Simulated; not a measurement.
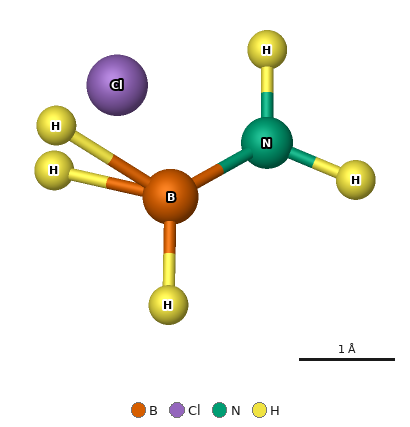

**Figure 1.** The structure as given in the input (ball-and-stick view, seen at a tilt). Bond lengths as drawn: B–H 1.20 to 1.45 Å, B–N 1.41 Å and H–N 1.01 Å.

Molecular dynamics, with input and output: BNH5Cl (part 1 of 5)

The run: molecular dynamics of BNH5Cl. Method and program: RKS B3LYP-D4/def2-SVP.

It belongs to a series of runs on one base structure; here: dynamics from the highest image of the converged band.

## The program's output
```
Engine: dft, aarch64-unknown-linux-gnu
Functional definition: B3LYP
  parameter a0 = 0.2
  parameter ax = 0.72
  parameter ac = 0.81
  exchange = (1 - a0 - ax)*slater_x + ax*b88_x + a0*exact_x
  correlation = (1 - ac)*vwn_rpa_c + ac*lyp_c
771 factors; integrals over basis functions are off by at most 4.3e-4 eV
mean field evaluation 1: about -14759.8787 eV, gradient 5.1e1 eV
mean field evaluation 2: about -14751.0262 eV, gradient 7.8e1 eV
mean field evaluation 4: about -14765.2442 eV, gradient 2.6e0 eV
mean field evaluation 8: about -14765.2873 eV, gradient 2.1e-1 eV
mean field evaluation 16: about -14765.2875 eV, gradient 3.3e-5 eV
mean field -14765.28747514 eV, -542.6143064402 hartree, gradient 3.3e-5 eV, S^2 0.000000; 0 other end points of the search recorded, 0 dependent functions left out
the calculation of the forces begins
reference -14765.28768582 eV, -542.6143141823 hartree; 17, 17 occupied and 54, 54 virtual orbitals, 771 factors
md step     0: t =     0.00 fs  T =   100.0 K  F+E_penalty+E_count = -14765.47359990 eV  E_kin = 0.077556 eV  conserved = -14765.39604390 eV  (25 SCF iters)
these checks for a lower state are left out or cut short: starts, cluster_reference, orbital_swaps, neighbouring_geometries, increment
771 factors; integrals over basis functions are off by at most 4.3e-4 eV
mean field -14765.28667133 eV, -542.6142769007 hartree, gradient 2.1e-5 eV, S^2 0.000000; 0 other end points of the search recorded, 0 dependent functions left out
the calculation of the forces begins
reference -14765.28688188 eV, -542.6142846382 hartree; 17, 17 occupied and 54, 54 virtual orbitals, 771 factors
md step     1: t =     0.50 fs  T =    98.7 K  F+E_penalty+E_count = -14765.47255406 eV  E_kin = 0.076515 eV  conserved = -14765.39603887 eV  (23 SCF iters)
[... from here on the SCF iterations and repeated set-up lines of each step are left out, up to the last step ...]
md step     2: t =     1.00 fs  T =    94.8 K  F+E_penalty+E_count = -14765.46953207 eV  E_kin = 0.073516 eV  conserved = -14765.39601622 eV  (23 SCF iters)
md step     3: t =     1.50 fs  T =    88.9 K  F+E_penalty+E_count = -14765.46490798 eV  E_kin = 0.068927 eV  conserved = -14765.39598057 eV  (23 SCF iters)
md step     4: t =     2.00 fs  T =    81.6 K  F+E_penalty+E_count = -14765.45925786 eV  E_kin = 0.063318 eV  conserved = -14765.39593949 eV  (23 SCF iters)
md step     5: t =     2.50 fs  T =    73.9 K  F+E_penalty+E_count = -14765.45323971 eV  E_kin = 0.057338 eV  conserved = -14765.39590141 eV  (23 SCF iters)
md step     6: t =     3.00 fs  T =    66.5 K  F+E_penalty+E_count = -14765.44745947 eV  E_kin = 0.051586 eV  conserved = -14765.39587362 eV  (23 SCF iters)
md step     7: t =     3.50 fs  T =    60.0 K  F+E_penalty+E_count = -14765.44235825 eV  E_kin = 0.046498 eV  conserved = -14765.39586000 eV  (23 SCF iters)
md step     8: t =     4.00 fs  T =    54.5 K  F+E_penalty+E_count = -14765.43815282 eV  E_kin = 0.042293 eV  conserved = -14765.39586011 eV  (23 SCF iters)
md step     9: t =     4.50 fs  T =    50.3 K  F+E_penalty+E_count = -14765.43484404 eV  E_kin = 0.038974 eV  conserved = -14765.39586956 eV  (23 SCF iters)
md step    10: t =     5.00 fs  T =    46.9 K  F+E_penalty+E_count = -14765.43228533 eV  E_kin = 0.036403 eV  conserved = -14765.39588202 eV  (23 SCF iters)
md step    11: t =     5.50 fs  T =    44.3 K  F+E_penalty+E_count = -14765.43028090 eV  E_kin = 0.034389 eV  conserved = -14765.39589180 eV  (22 SCF iters)
md step    12: t =     6.00 fs  T =    42.3 K  F+E_penalty+E_count = -14765.42867324 eV  E_kin = 0.032777 eV  conserved = -14765.39589604 eV  (22 SCF iters)
md step    13: t =     6.50 fs  T =    40.6 K  F+E_penalty+E_count = -14765.42738775 eV  E_kin = 0.031492 eV  conserved = -14765.39589532 eV  (22 SCF iters)
md step    14: t =     7.00 fs  T =    39.4 K  F+E_penalty+E_count = -14765.42642539 eV  E_kin = 0.030533 eV  conserved = -14765.39589229 eV  (22 SCF iters)
md step    15: t =     7.50 fs  T =    38.6 K  F+E_penalty+E_count = -14765.42582205 eV  E_kin = 0.029932 eV  conserved = -14765.39589023 eV  (22 SCF iters)
md step    16: t =     8.00 fs  T =    38.3 K  F+E_penalty+E_count = -14765.42560362 eV  E_kin = 0.029713 eV  conserved = -14765.39589040 eV  (22 SCF iters)
md step    17: t =     8.50 fs  T =    38.5 K  F+E_penalty+E_count = -14765.42576555 eV  E_kin = 0.029873 eV  conserved = -14765.39589226 eV  (22 SCF iters)
md step    18: t =     9.00 fs  T =    39.2 K  F+E_penalty+E_count = -14765.42628019 eV  E_kin = 0.030386 eV  conserved = -14765.39589426 eV  (22 SCF iters)
md step    19: t =     9.50 fs  T =    40.3 K  F+E_penalty+E_count = -14765.42711949 eV  E_kin = 0.031224 eV  conserved = -14765.39589525 eV  (23 SCF iters)
md step    20: t =    10.00 fs  T =    41.7 K  F+E_penalty+E_count = -14765.42827152 eV  E_kin = 0.032376 eV  conserved = -14765.39589548 eV  (23 SCF iters)
md step    21: t =    10.50 fs  T =    43.6 K  F+E_penalty+E_count = -14765.42973549 eV  E_kin = 0.033839 eV  conserved = -14765.39589673 eV  (25 SCF iters)
md step    22: t =    11.00 fs  T =    45.9 K  F+E_penalty+E_count = -14765.43149341 eV  E_kin = 0.035592 eV  conserved = -14765.39590158 eV  (23 SCF iters)
md step    23: t =    11.50 fs  T =    48.4 K  F+E_penalty+E_count = -14765.43347009 eV  E_kin = 0.037558 eV  conserved = -14765.39591204 eV  (23 SCF iters)
md step    24: t =    12.00 fs  T =    51.0 K  F+E_penalty+E_count = -14765.43550224 eV  E_kin = 0.039574 eV  conserved = -14765.39592836 eV  (23 SCF iters)
md step    25: t =    12.50 fs  T =    53.4 K  F+E_penalty+E_count = -14765.43733643 eV  E_kin = 0.041388 eV  conserved = -14765.39594809 eV  (23 SCF iters)
md step    26: t =    13.00 fs  T =    55.1 K  F+E_penalty+E_count = -14765.43866910 eV  E_kin = 0.042703 eV  conserved = -14765.39596610 eV  (23 SCF iters)
md step    27: t =    13.50 fs  T =    55.8 K  F+E_penalty+E_count = -14765.43922785 eV  E_kin = 0.043252 eV  conserved = -14765.39597586 eV  (23 SCF iters)
md step    28: t =    14.00 fs  T =    55.3 K  F+E_penalty+E_count = -14765.43887392 eV  E_kin = 0.042902 eV  conserved = -14765.39597148 eV  (23 SCF iters)
md step    29: t =    14.50 fs  T =    53.8 K  F+E_penalty+E_count = -14765.43769099 eV  E_kin = 0.041740 eV  conserved = -14765.39595066 eV  (23 SCF iters)
md step    30: t =    15.00 fs  T =    51.7 K  F+E_penalty+E_count = -14765.43601705 eV  E_kin = 0.040100 eV  conserved = -14765.39591679 eV  (23 SCF iters)
md step    31: t =    15.50 fs  T =    49.7 K  F+E_penalty+E_count = -14765.43438875 eV  E_kin = 0.038510 eV  conserved = -14765.39587895 eV  (23 SCF iters)
md step    32: t =    16.00 fs  T =    48.4 K  F+E_penalty+E_count = -14765.43339884 eV  E_kin = 0.037549 eV  conserved = -14765.39584937 eV  (23 SCF iters)
md step    33: t =    16.50 fs  T =    48.6 K  F+E_penalty+E_count = -14765.43350757 eV  E_kin = 0.037669 eV  conserved = -14765.39583902 eV  (23 SCF iters)
md step    34: t =    17.00 fs  T =    50.3 K  F+E_penalty+E_count = -14765.43487702 eV  E_kin = 0.039025 eV  conserved = -14765.39585229 eV  (23 SCF iters)
md step    35: t =    17.50 fs  T =    53.4 K  F+E_penalty+E_count = -14765.43730041 eV  E_kin = 0.041415 eV  conserved = -14765.39588591 eV  (23 SCF iters)
md step    36: t =    18.00 fs  T =    57.2 K  F+E_penalty+E_count = -14765.44025621 eV  E_kin = 0.044327 eV  conserved = -14765.39592930 eV  (23 SCF iters)
md step    37: t =    18.50 fs  T =    60.7 K  F+E_penalty+E_count = -14765.44307103 eV  E_kin = 0.047102 eV  conserved = -14765.39596908 eV  (23 SCF iters)
md step    38: t =    19.00 fs  T =    63.4 K  F+E_penalty+E_count = -14765.44512595 eV  E_kin = 0.049132 eV  conserved = -14765.39599409 eV  (23 SCF iters)
md step    39: t =    19.50 fs  T =    64.5 K  F+E_penalty+E_count = -14765.44603028 eV  E_kin = 0.050032 eV  conserved = -14765.39599848 eV  (23 SCF iters)
md step    40: t =    20.00 fs  T =    64.1 K  F+E_penalty+E_count = -14765.44571035 eV  E_kin = 0.049727 eV  conserved = -14765.39598364 eV  (23 SCF iters)
md step    41: t =    20.50 fs  T =    62.5 K  F+E_penalty+E_count = -14765.44439524 eV  E_kin = 0.048440 eV  conserved = -14765.39595530 eV  (23 SCF iters)
md step    42: t =    21.00 fs  T =    60.1 K  F+E_penalty+E_count = -14765.44252712 eV  E_kin = 0.046606 eV  conserved = -14765.39592147 eV  (23 SCF iters)
md step    43: t =    21.50 fs  T =    57.7 K  F+E_penalty+E_count = -14765.44063648 eV  E_kin = 0.044747 eV  conserved = -14765.39588941 eV  (25 SCF iters)
md step    44: t =    22.00 fs  T =    55.9 K  F+E_penalty+E_count = -14765.43922717 eV  E_kin = 0.043363 eV  conserved = -14765.39586411 eV  (24 SCF iters)
md step    45: t =    22.50 fs  T =    55.3 K  F+E_penalty+E_count = -14765.43869877 eV  E_kin = 0.042851 eV  conserved = -14765.39584745 eV  (23 SCF iters)
md step    46: t =    23.00 fs  T =    56.1 K  F+E_penalty+E_count = -14765.43931502 eV  E_kin = 0.043476 eV  conserved = -14765.39583927 eV  (23 SCF iters)
md step    47: t =    23.50 fs  T =    58.5 K  F+E_penalty+E_count = -14765.44120596 eV  E_kin = 0.045367 eV  conserved = -14765.39583856 eV  (23 SCF iters)
md step    48: t =    24.00 fs  T =    62.6 K  F+E_penalty+E_count = -14765.44438386 eV  E_kin = 0.048539 eV  conserved = -14765.39584496 eV  (23 SCF iters)
md step    49: t =    24.50 fs  T =    68.2 K  F+E_penalty+E_count = -14765.44875461 eV  E_kin = 0.052896 eV  conserved = -14765.39585832 eV  (24 SCF iters)
md step    50: t =    25.00 fs  T =    75.1 K  F+E_penalty+E_count = -14765.45412743 eV  E_kin = 0.058250 eV  conserved = -14765.39587710 eV  (23 SCF iters)
md step    51: t =    25.50 fs  T =    83.0 K  F+E_penalty+E_count = -14765.46024632 eV  E_kin = 0.064350 eV  conserved = -14765.39589621 eV  (23 SCF iters)
md step    52: t =    26.00 fs  T =    91.5 K  F+E_penalty+E_count = -14765.46687267 eV  E_kin = 0.070966 eV  conserved = -14765.39590665 eV  (23 SCF iters)
md step    53: t =    26.50 fs  T =   100.6 K  F+E_penalty+E_count = -14765.47391994 eV  E_kin = 0.078021 eV  conserved = -14765.39589901 eV  (23 SCF iters)
md step    54: t =    27.00 fs  T =   110.5 K  F+E_penalty+E_count = -14765.48158767 eV  E_kin = 0.085718 eV  conserved = -14765.39586956 eV  (23 SCF iters)
md step    55: t =    27.50 fs  T =   121.9 K  F+E_penalty+E_count = -14765.49040070 eV  E_kin = 0.094574 eV  conserved = -14765.39582676 eV  (23 SCF iters)
md step    56: t =    28.00 fs  T =   135.7 K  F+E_penalty+E_count = -14765.50106704 eV  E_kin = 0.105276 eV  conserved = -14765.39579079 eV  (23 SCF iters)
md step    57: t =    28.50 fs  T =   152.6 K  F+E_penalty+E_count = -14765.51416280 eV  E_kin = 0.118378 eV  conserved = -14765.39578458 eV  (23 SCF iters, 3 dispersion substeps)
md step    58: t =    29.00 fs  T =   172.7 K  F+E_penalty+E_count = -14765.52978838 eV  E_kin = 0.133969 eV  conserved = -14765.39581915 eV  (23 SCF iters, 3 dispersion substeps)
md step    59: t =    29.50 fs  T =   195.4 K  F+E_penalty+E_count = -14765.54741223 eV  E_kin = 0.151528 eV  conserved = -14765.39588389 eV  (23 SCF iters, 3 dispersion substeps)
md step    60: t =    30.00 fs  T =   219.3 K  F+E_penalty+E_count = -14765.56603577 eV  E_kin = 0.170084 eV  conserved = -14765.39595192 eV  (23 SCF iters, 3 dispersion substeps)
md step    61: t =    30.50 fs  T =   243.2 K  F+E_penalty+E_count = -14765.58460674 eV  E_kin = 0.188612 eV  conserved = -14765.39599466 eV  (23 SCF iters, 3 dispersion substeps)
md step    62: t =    31.00 fs  T =   266.2 K  F+E_penalty+E_count = -14765.60246009 eV  E_kin = 0.206464 eV  conserved = -14765.39599611 eV  (23 SCF iters, 3 dispersion substeps)
md step    63: t =    31.50 fs  T =   288.3 K  F+E_penalty+E_count = -14765.61957141 eV  E_kin = 0.223614 eV  conserved = -14765.39595768 eV  (23 SCF iters, 3 dispersion substeps)
md step    64: t =    32.00 fs  T =   310.3 K  F+E_penalty+E_count = -14765.63653758 eV  E_kin = 0.240644 eV  conserved = -14765.39589349 eV  (23 SCF iters, 3 dispersion substeps)
md step    65: t =    32.50 fs  T =   333.3 K  F+E_penalty+E_count = -14765.65434238 eV  E_kin = 0.258519 eV  conserved = -14765.39582377 eV  (26 SCF iters, 3 dispersion substeps)
md step    66: t =    33.00 fs  T =   358.8 K  F+E_penalty+E_count = -14765.67403549 eV  E_kin = 0.278268 eV  conserved = -14765.39576761 eV  (29 SCF iters, 3 dispersion substeps)
md step    67: t =    33.50 fs  T =   387.7 K  F+E_penalty+E_count = -14765.69645027 eV  E_kin = 0.300710 eV  conserved = -14765.39574029 eV  (29 SCF iters, 3 dispersion substeps)
md step    68: t =    34.00 fs  T =   420.7 K  F+E_penalty+E_count = -14765.72200084 eV  E_kin = 0.326248 eV  conserved = -14765.39575245 eV  (29 SCF iters, 3 dispersion substeps)
md step    69: t =    34.50 fs  T =   457.4 K  F+E_penalty+E_count = -14765.75054330 eV  E_kin = 0.354738 eV  conserved = -14765.39580515 eV  (29 SCF iters, 3 dispersion substeps)
md step    70: t =    35.00 fs  T =   497.0 K  F+E_penalty+E_count = -14765.78135862 eV  E_kin = 0.385477 eV  conserved = -14765.39588121 eV  (29 SCF iters, 3 dispersion substeps)
md step    71: t =    35.50 fs  T =   538.3 K  F+E_penalty+E_count = -14765.81341454 eV  E_kin = 0.417474 eV  conserved = -14765.39594079 eV  (29 SCF iters, 3 dispersion substeps)
md step    72: t =    36.00 fs  T =   580.3 K  F+E_penalty+E_count = -14765.84597951 eV  E_kin = 0.450044 eV  conserved = -14765.39593542 eV  (29 SCF iters, 3 dispersion substeps)
md step    73: t =    36.50 fs  T =   623.4 K  F+E_penalty+E_count = -14765.87934239 eV  E_kin = 0.483499 eV  conserved = -14765.39584364 eV  (29 SCF iters, 3 dispersion substeps)
md step    74: t =    37.00 fs  T =   669.7 K  F+E_penalty+E_count = -14765.91507880 eV  E_kin = 0.519372 eV  conserved = -14765.39570701 eV  (29 SCF iters, 3 dispersion substeps)
md step    75: t =    37.50 fs  T =   721.7 K  F+E_penalty+E_count = -14765.95536603 eV  E_kin = 0.559745 eV  conserved = -14765.39562132 eV  (29 SCF iters, 3 dispersion substeps)
md step    76: t =    38.00 fs  T =   781.2 K  F+E_penalty+E_count = -14766.00153604 eV  E_kin = 0.605870 eV  conserved = -14765.39566650 eV  (29 SCF iters, 3 dispersion substeps)
md step    77: t =    38.50 fs  T =   847.3 K  F+E_penalty+E_count = -14766.05292867 eV  E_kin = 0.657100 eV  conserved = -14765.39582880 eV  (29 SCF iters, 3 dispersion substeps)
md step    78: t =    39.00 fs  T =   916.9 K  F+E_penalty+E_count = -14766.10712575 eV  E_kin = 0.711118 eV  conserved = -14765.39600735 eV  (29 SCF iters, 3 dispersion substeps)
md step    79: t =    39.50 fs  T =   986.8 K  F+E_penalty+E_count = -14766.16145767 eV  E_kin = 0.765357 eV  conserved = -14765.39610017 eV  (29 SCF iters, 3 dispersion substeps)
md step    80: t =    40.00 fs  T =  1055.3 K  F+E_penalty+E_count = -14766.21454906 eV  E_kin = 0.818473 eV  conserved = -14765.39607588 eV  (29 SCF iters, 3 dispersion substeps)
md step    81: t =    40.50 fs  T =  1122.9 K  F+E_penalty+E_count = -14766.26681683 eV  E_kin = 0.870839 eV  conserved = -14765.39597821 eV  (29 SCF iters, 3 dispersion substeps)
md step    82: t =    41.00 fs  T =  1191.3 K  F+E_penalty+E_count = -14766.31982178 eV  E_kin = 0.923940 eV  conserved = -14765.39588195 eV  (29 SCF iters, 3 dispersion substeps)
md step    83: t =    41.50 fs  T =  1262.7 K  F+E_penalty+E_count = -14766.37511834 eV  E_kin = 0.979266 eV  conserved = -14765.39585239 eV  (26 SCF iters, 3 dispersion substeps)
md step    84: t =    42.00 fs  T =  1337.5 K  F+E_penalty+E_count = -14766.43326068 eV  E_kin = 1.037338 eV  conserved = -14765.39592275 eV  (28 SCF iters, 3 dispersion substeps)
md step    85: t =    42.50 fs  T =  1414.7 K  F+E_penalty+E_count = -14766.49329057 eV  E_kin = 1.097204 eV  conserved = -14765.39608673 eV  (28 SCF iters, 3 dispersion substeps)
md step    86: t =    43.00 fs  T =  1491.2 K  F+E_penalty+E_count = -14766.55282898 eV  E_kin = 1.156538 eV  conserved = -14765.39629148 eV  (29 SCF iters, 3 dispersion substeps)
md step    87: t =    43.50 fs  T =  1563.3 K  F+E_penalty+E_count = -14766.60889451 eV  E_kin = 1.212449 eV  conserved = -14765.39644520 eV  (29 SCF iters, 3 dispersion substeps)
md step    88: t =    44.00 fs  T =  1628.3 K  F+E_penalty+E_count = -14766.65932420 eV  E_kin = 1.262864 eV  conserved = -14765.39646012 eV  (29 SCF iters, 3 dispersion substeps)
md step    89: t =    44.50 fs  T =  1686.2 K  F+E_penalty+E_count = -14766.70408406 eV  E_kin = 1.307756 eV  conserved = -14765.39632770 eV  (29 SCF iters, 3 dispersion substeps)
md step    90: t =    45.00 fs  T =  1739.6 K  F+E_penalty+E_count = -14766.74533553 eV  E_kin = 1.349174 eV  conserved = -14765.39616156 eV  (29 SCF iters, 3 dispersion substeps)
md step    91: t =    45.50 fs  T =  1791.7 K  F+E_penalty+E_count = -14766.78569645 eV  E_kin = 1.389568 eV  conserved = -14765.39612848 eV  (29 SCF iters, 3 dispersion substeps)
md step    92: t =    46.00 fs  T =  1843.2 K  F+E_penalty+E_count = -14766.82578766 eV  E_kin = 1.429493 eV  conserved = -14765.39629500 eV  (29 SCF iters, 3 dispersion substeps)
md step    93: t =    46.50 fs  T =  1891.2 K  F+E_penalty+E_count = -14766.86328060 eV  E_kin = 1.466725 eV  conserved = -14765.39655560 eV  (29 SCF iters, 3 dispersion substeps)
md step    94: t =    47.00 fs  T =  1931.1 K  F+E_penalty+E_count = -14766.89444244 eV  E_kin = 1.497706 eV  conserved = -14765.39673614 eV  (29 SCF iters, 3 dispersion substeps)
md step    95: t =    47.50 fs  T =  1959.8 K  F+E_penalty+E_count = -14766.91672008 eV  E_kin = 1.519977 eV  conserved = -14765.39674353 eV  (29 SCF iters, 3 dispersion substeps)
md step    96: t =    48.00 fs  T =  1977.4 K  F+E_penalty+E_count = -14766.93017750 eV  E_kin = 1.533567 eV  conserved = -14765.39661066 eV  (29 SCF iters, 3 dispersion substeps)
md step    97: t =    48.50 fs  T =  1986.4 K  F+E_penalty+E_count = -14766.93704068 eV  E_kin = 1.540602 eV  conserved = -14765.39643861 eV  (29 SCF iters, 3 dispersion substeps)
md step    98: t =    49.00 fs  T =  1990.6 K  F+E_penalty+E_count = -14766.94015453 eV  E_kin = 1.543833 eV  conserved = -14765.39632174 eV  (29 SCF iters, 3 dispersion substeps)
md step    99: t =    49.50 fs  T =  1992.3 K  F+E_penalty+E_count = -14766.94149419 eV  E_kin = 1.545182 eV  conserved = -14765.39631180 eV  (29 SCF iters, 3 dispersion substeps)
md step   100: t =    50.00 fs  T =  1992.0 K  F+E_penalty+E_count = -14766.94134215 eV  E_kin = 1.544931 eV  conserved = -14765.39641103 eV  (29 SCF iters, 3 dispersion substeps)
md step   101: t =    50.50 fs  T =  1987.8 K  F+E_penalty+E_count = -14766.93825928 eV  E_kin = 1.541692 eV  conserved = -14765.39656722 eV  (25 SCF iters, 3 dispersion substeps)
md step   102: t =    51.00 fs  T =  1976.9 K  F+E_penalty+E_count = -14766.92988802 eV  E_kin = 1.533204 eV  conserved = -14765.39668421 eV  (29 SCF iters, 3 dispersion substeps)
md step   103: t =    51.50 fs  T =  1957.0 K  F+E_penalty+E_count = -14766.91443993 eV  E_kin = 1.517777 eV  conserved = -14765.39666326 eV  (29 SCF iters, 3 dispersion substeps)
md step   104: t =    52.00 fs  T =  1928.6 K  F+E_penalty+E_count = -14766.89220283 eV  E_kin = 1.495726 eV  conserved = -14765.39647650 eV  (29 SCF iters, 3 dispersion substeps)
md step   105: t =    52.50 fs  T =  1895.1 K  F+E_penalty+E_count = -14766.86595104 eV  E_kin = 1.469737 eV  conserved = -14765.39621396 eV  (29 SCF iters, 3 dispersion substeps)
md step   106: t =    53.00 fs  T =  1861.3 K  F+E_penalty+E_count = -14766.83956214 eV  E_kin = 1.443521 eV  conserved = -14765.39604148 eV  (29 SCF iters, 3 dispersion substeps)
md step   107: t =    53.50 fs  T =  1830.3 K  F+E_penalty+E_count = -14766.81555663 eV  E_kin = 1.419495 eV  conserved = -14765.39606150 eV  (29 SCF iters, 3 dispersion substeps)
md step   108: t =    54.00 fs  T =  1801.8 K  F+E_penalty+E_count = -14766.79361431 eV  E_kin = 1.397403 eV  conserved = -14765.39621178 eV  (29 SCF iters, 3 dispersion substeps)
md step   109: t =    54.50 fs  T =  1773.1 K  F+E_penalty+E_count = -14766.77148612 eV  E_kin = 1.375155 eV  conserved = -14765.39633153 eV  (29 SCF iters, 3 dispersion substeps)
md step   110: t =    55.00 fs  T =  1742.1 K  F+E_penalty+E_count = -14766.74737599 eV  E_kin = 1.351069 eV  conserved = -14765.39630702 eV  (29 SCF iters, 3 dispersion substeps)
md step   111: t =    55.50 fs  T =  1709.1 K  F+E_penalty+E_count = -14766.72167000 eV  E_kin = 1.325527 eV  conserved = -14765.39614346 eV  (29 SCF iters, 3 dispersion substeps)
md step   112: t =    56.00 fs  T =  1677.5 K  F+E_penalty+E_count = -14766.69689525 eV  E_kin = 1.300966 eV  conserved = -14765.39592959 eV  (29 SCF iters, 3 dispersion substeps)
md step   113: t =    56.50 fs  T =  1651.2 K  F+E_penalty+E_count = -14766.67638540 eV  E_kin = 1.280622 eV  conserved = -14765.39576344 eV  (29 SCF iters, 3 dispersion substeps)
md step   114: t =    57.00 fs  T =  1633.7 K  F+E_penalty+E_count = -14766.66274851 eV  E_kin = 1.267039 eV  conserved = -14765.39570902 eV  (28 SCF iters, 3 dispersion substeps)
md step   115: t =    57.50 fs  T =  1626.0 K  F+E_penalty+E_count = -14766.65685314 eV  E_kin = 1.261071 eV  conserved = -14765.39578199 eV  (29 SCF iters, 3 dispersion substeps)
md step   116: t =    58.00 fs  T =  1626.7 K  F+E_penalty+E_count = -14766.65757357 eV  E_kin = 1.261628 eV  conserved = -14765.39594601 eV  (28 SCF iters, 3 dispersion substeps)
md step   117: t =    58.50 fs  T =  1632.7 K  F+E_penalty+E_count = -14766.66235236 eV  E_kin = 1.266234 eV  conserved = -14765.39611831 eV  (29 SCF iters, 3 dispersion substeps)
```

The B3LYP-D4/def2-SVP dynamics run behind this (8 atoms in its input) took 6.8 min of wall time on one thread of Arm Neoverse V1, with a peak memory of 0.13 GiB. Command: `dft run input.yaml --threads 1 --pin off --max-ram 2048MiB --backend cpu --events-out ev --progress --plain --runs-dir out`. The host was shared with other jobs. The program was a development build.
